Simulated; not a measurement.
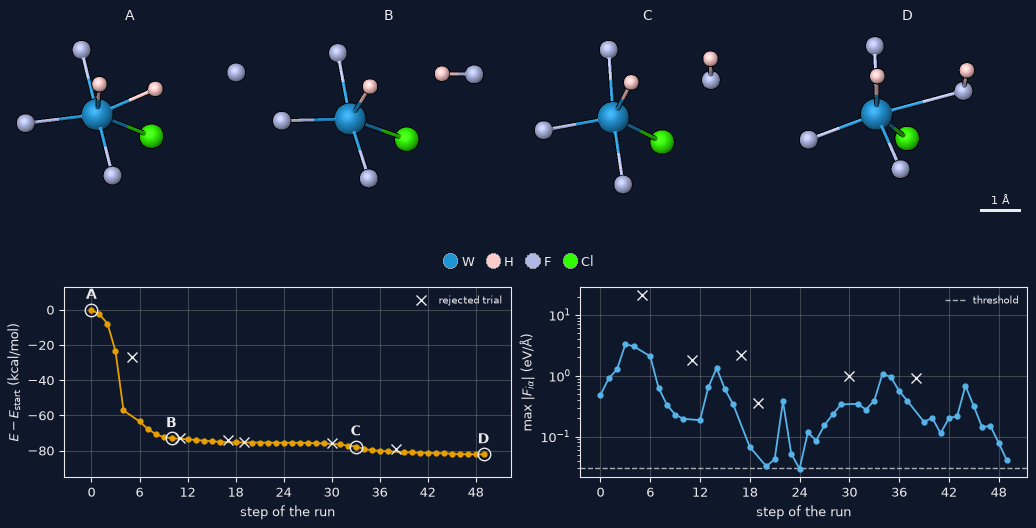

Frames of a relaxation of WH2ClF4 (multiplicity 2), marked on the history of the run. Style: ball-and-stick. Shown from a free direction.

The run was meant to prepare an end point of a later path (reaction) calculation, from a guessed geometry; whether the relaxed structure still is that end point isn't judged here.

Theory: UKS B3LYP-D4/def2-SVP. (collinear spin; force threshold 0.03 eV/Å; at most 50 steps)

**Describe the path.**

The relaxation stopped without meeting its thresholds, so the last structure isn't shown to be converged. It used up its limit of 50 steps. The energy falls by 82.1 kcal/mol in 43 accepted moves (49 points after the start). The largest force component goes from 0.48 to 0.041 eV/Å. The line search rejected the trial steps at points 5, 11, 17, 19, 30, 38 of the run, counted from 0. The forces were under the threshold at step 24 (counted from 0), but the run went on from there. The largest move after the best rigid fit is that of an F atom, 1.35 Å. By element the largest moves are F 1.35 Å, H 1.14 Å, Cl 0.64 Å, W 0.07 Å. Some distances before and after: F–W 3.719 → 2.317 Å, F–H 2.107 → 0.937 Å, H–W 1.714 → 2.778 Å, Cl–W 2.308 → 2.361 Å. New bonds form, among them: F–H (2.11 → 0.94 Å), F–W (3.72 → 2.32 Å). Bonds break, among them: H–W (1.71 → 2.78 Å). Among the angles between lasting bonds that change: Cl–W–F 137.0° → 101.8°, H–W–F 82.8° → 102.8°, F–W–F 89.3° → 107.4°. Cost: 2.2 min on 4 threads of INTEL(R) XEON(R) PLATINUM 8581C CPU @ 2.30GHz (Emerald Rapids) (shared host), peak memory 0.51 GiB. From step 0 to 10: an H atom moves most (0.91 Å), energy −72.9 kcal/mol. From step 10 to 33: an F atom moves most (0.62 Å), energy −4.72 kcal/mol. From step 33 to 49: an F atom moves most (0.72 Å), energy −4.46 kcal/mol.

```tsv
step	E − E(0), kcal/mol	largest force component, eV/Å	note
0	0.00	0.4849	
1	-2.56	0.9071	
2	-7.82	1.2785	
3	-23.48	3.2938	
4	-57.10	3.0590	
5	-27.03	20.9482	rejected
6	-63.40	2.0889	
7	-67.53	0.6332	
8	-70.50	0.3356	
9	-72.31	0.2297	
10	-72.91	0.1958	
12	-73.51	0.1864	
14	-74.27	1.3379	
16	-74.96	0.3379	
18	-75.32	0.0674	
20	-75.36	0.0324	
22	-75.44	0.3792	
24	-75.49	0.0295	
26	-75.52	0.0855	
28	-75.73	0.2317	
31	-76.44	0.3461	
33	-77.63	0.3883	
35	-79.74	0.9567	
37	-80.35	0.3869	
39	-80.85	0.1746	
41	-81.14	0.1132	
43	-81.44	0.2169	
45	-81.75	0.3180	
47	-82.03	0.1504	
49	-82.09	0.0406
```
